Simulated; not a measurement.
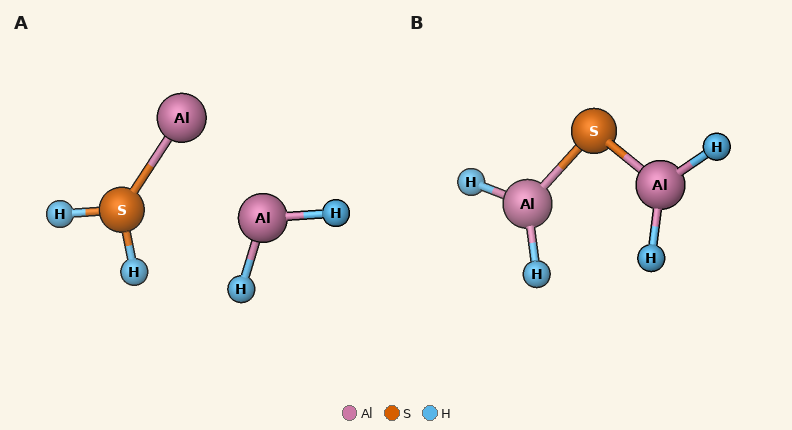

2 stationary structures of one formula. Geometries: PBE0-D4/def2-TZVP. Electronic energies: RHF-CCSD(T) (frozen core)/def2-TZVPP, without zero-point energy. No frequency run is at hand to confirm each as a minimum. Each is one conformer, not always the lowest.

Which structure is the most stable?

B is lowest (C2v); A lies 79.5 kcal/mol above it (Cs).

Time and hardware: of two timed runs behind this (CCSD(T)/def2-TZVPP; inputs of 7 atoms), the shorter needed 19 s of wall time and the longer 22 s, on 2 threads of Arm Neoverse V2. The hosts were shared, and the program was a development build.
